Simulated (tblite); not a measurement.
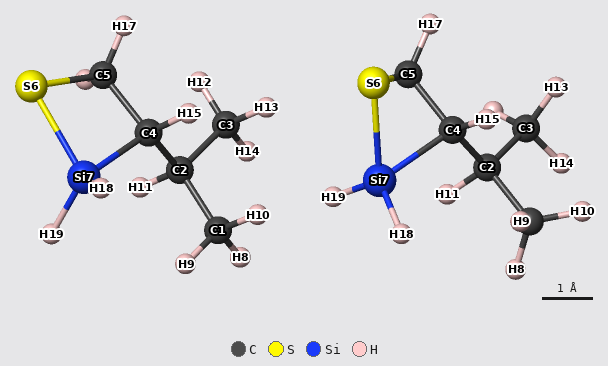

Two geometries of C5H12SSi, drawn at one scale. One is the start of a relaxation, the other its converged end. Style: ball-and-stick. Shown at a tilt.

Level of theory: tblite, GFN2-xTB geometry optimisation, gas phase. 

### Which geometry has the lower energy?

The left one is the relaxed one. The energy falls by 1.730 eV in 106 geometry steps. An H atom moves most after the best rigid fit: 1.35 Å. By element the largest moves are H 1.35 Å, S 1.03 Å, Si 0.49 Å, C 0.34 Å. Among the contacts that change: C–S 2.300 → 2.638 Å, C–C 1.468 → 1.535 Å, C–H 1.132 → 1.088 Å, C–C 1.487 → 1.528 Å. Bond angles that change, for instance: C–C–S 87.6° → 102.3°, C–Si–S 69.9° → 80.8°, C–C–Si 108.1° → 118.6°. Among other motions, torsion angles change about C–C by about 50°, C–Si by about 35°, C–C by about 35°. The run took 1.6 s on 1 thread of Arm Neoverse N1 (shared host).
